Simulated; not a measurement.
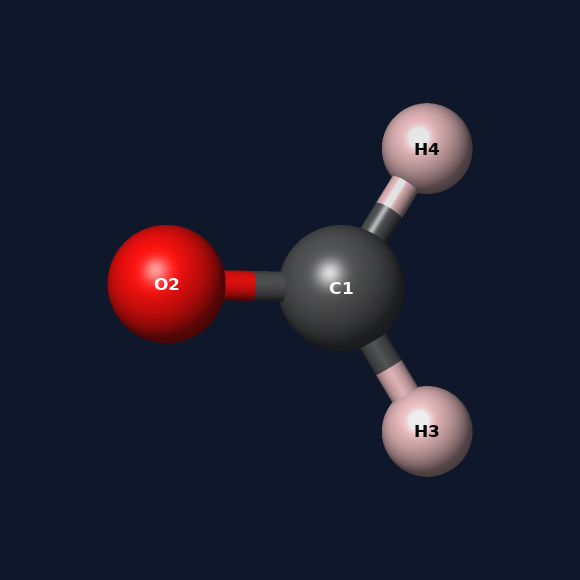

Numbered structure. The geometry was computed by an optimisation with PBE0-D4/def2-TZVP. No frequency run is at hand to confirm it as a minimum.

What are the angles O2–C1–H3, H3–C1–H4?

| angle | degrees |
| --- | --- |
| O2–C1–H3 | 122.0 |
| H3–C1–H4 | 116.0 |

Cost: the PBE0-D4/def2-TZVP relaxation behind this (4 atoms in its input) took 2.7 s of wall time on 2 threads (processor not recorded). The program was a development build.
